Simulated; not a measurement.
# Infrared lines of IF

IF, orthorhombic, space group Cmcm (No. 63), a = 4.623 Å, b = 6.446 Å and c = 7.450 Å. Zone-centre modes computed with PBEsol from the forces in 1 × 1 × 1 supercells with displaced atoms (a plane-wave cutoff of 1143 eV and 8 × 8 × 4 k-points in the supercell), at the computed lattice constants. Each line is drawn with a width of 12 cm⁻¹, chosen for the plot; the lines are those of transverse modes, and the longitudinal ones of polar modes lie higher.

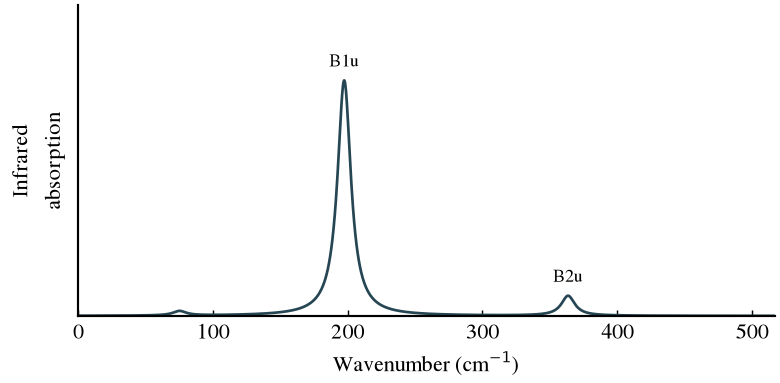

The primitive cell has four atoms, so there are 9 optical modes at the zone centre; they fall on nine frequencies. The strongest infrared line is the B1u one at 197.5 cm⁻¹.

This is a hypothetical crystal: its structure was drawn up for calculations, not measured.

Cost of the run (DFPT phonons, PBEsol, IF, 4 atoms, k-mesh 8×8×4, cutoff 1142.9 eV): 2.8 min of wall time on 8 threads of Arm Neoverse V2, shared host.
